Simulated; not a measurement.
## Electronic structure of C₂H₆ClFSi in real space

```xyz
11

C    -0.8877    1.8976   -1.5955
C    -0.2530    0.8382   -0.6648
Cl    2.3598   -0.7306    0.4548
F     2.0800    0.5109   -2.2905
Si    1.6213    0.8088   -0.7433
H    -0.6128    1.7157   -2.6538
H    -0.5513    2.9227   -1.3360
H    -1.9941    1.8849   -1.5270
H    -0.6125   -0.1824   -0.9171
H    -0.5424    1.0102    0.3949
H     2.2694    2.0885   -0.3320
```

Geometry: BLYP-D3(BJ)/def2-SVP.

Computed with isolated molecule in a Gaussian basis; Kohn-Sham density functional theory, functional PBE0.

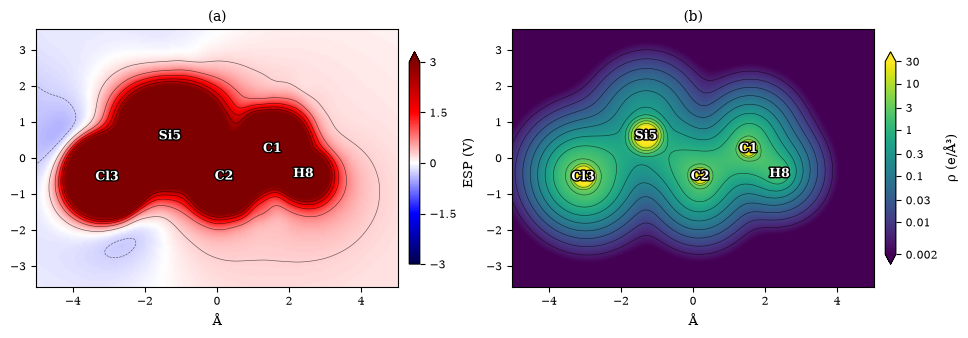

Figure 1. (a) molecular electrostatic potential; (b) electron density on the plane of atoms C1, C2 and Si5.

Question: Interpret the plot.

Answer:
- The section cuts through C, Cl, Si and H sites.
- C–C (1.55 Å): ρ is about 1.6 e/Å³ halfway.
- C–Si (1.88 Å): ρ is about 0.99 e/Å³ halfway.
- Si–Cl (2.09 Å): the density is about 0.87 e/Å³ at the midpoint.
- C–H (1.11 Å): ρ at the midpoint is about 2 e/Å³.
- In this plane, outside the dense part of the molecule, the potential is most negative (−0.4 V) near Cl3.

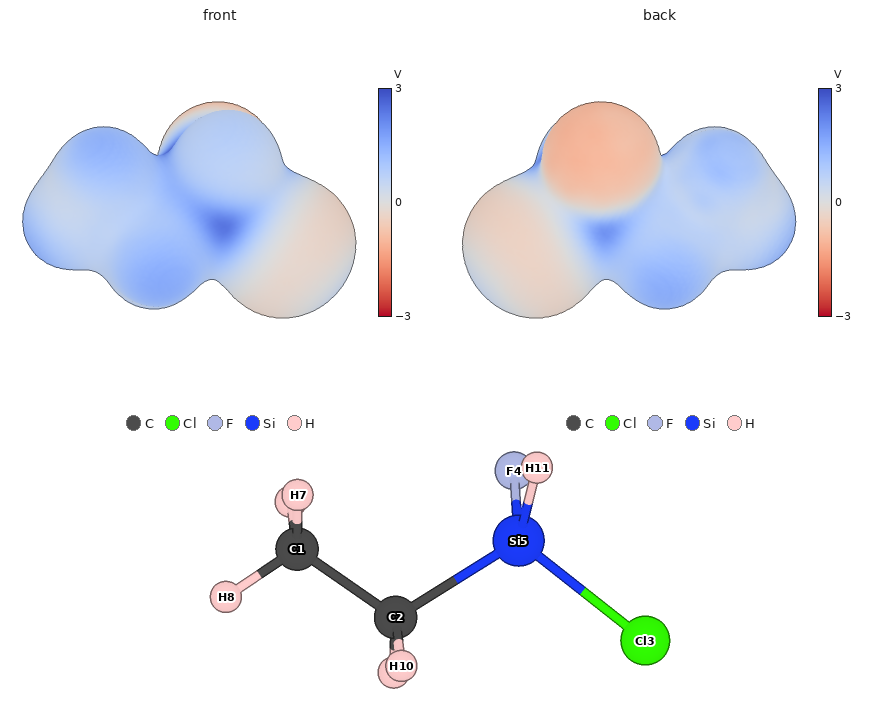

Figure 2. The electrostatic potential painted on the density surface at 0.004 e/bohr³, seen from the front and from behind; the colour scale runs from red (negative) to blue (positive). The bare structure is drawn below in the same view.

Question: Which sites attract a positive test charge, and which a negative one?

Answer: A positive charge is drawn to the negative regions and a negative charge to the positive ones. The most negative region (about −1.0 V) lies over F4, the most positive (about +2.3 V) over Si5. Cl3 shows a σ-hole: about +0.4 V at the tip opposite its bond, against about −0.3 V on its flanks.

Question: How polar is the molecule by this calculation?

Answer: Its dipole moment is 2.40 D.

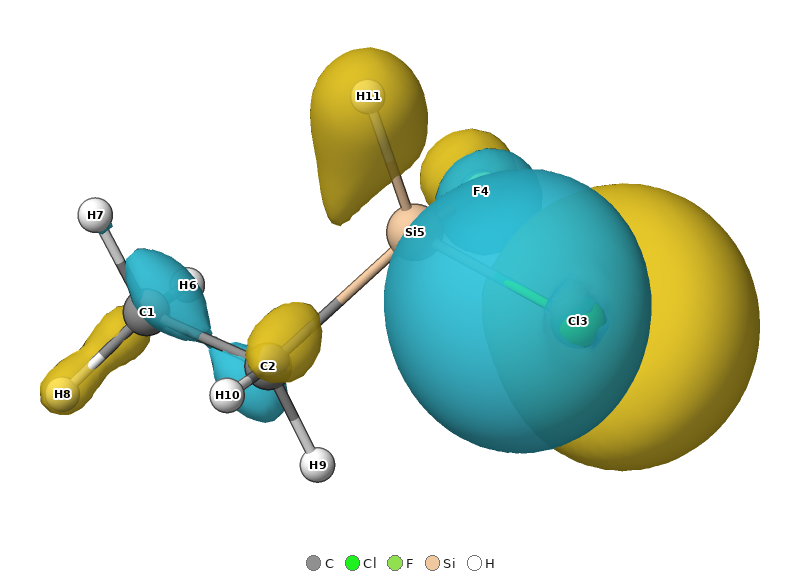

Figure 3. The HOMO−1 at ±0.08 Å⁻³ᐟ² (yellow and cyan are the two phases), seen at a tilt.

Question: Describe this orbital and give its energy.

Answer: Its weight (Hirshfeld) is mainly on Cl3 (about 85 %); largely a lone pair of Cl3. Its energy is −9.49 eV.

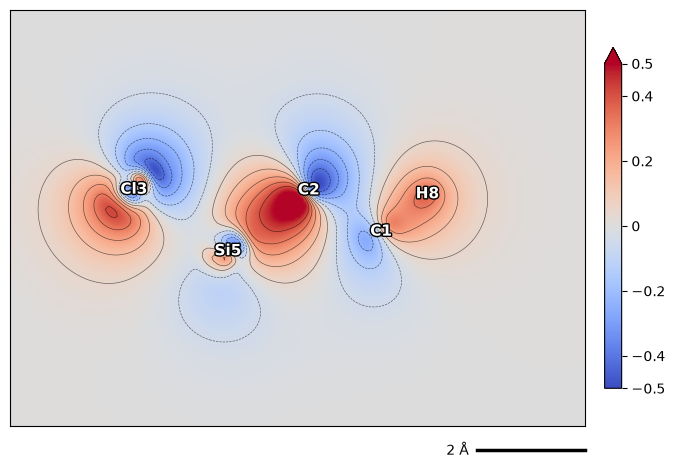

Figure 4. The HOMO on the plane of atoms C2, Si5 and Cl3 (values in Å⁻³ᐟ²; the overall sign is arbitrary).

Question: Where does this orbital lie, and at what energy?

Answer: It lies mainly on Cl3 (about 30 %), C2 (about 25 %), Si5 (about 15 %), H11 (about 10 %) and C1 (about 5 %). Its energy is −8.73 eV.

The run behind this (11 atoms in its input) took 33 s of wall time on 2 threads of AMD EPYC (Zen 3). The command was `dft run input.yaml --threads 2 --pin off --max-ram 4350MiB --events-out events.jsonl --progress --plain --runs-dir runs`. The host was shared, and the program was a development build.
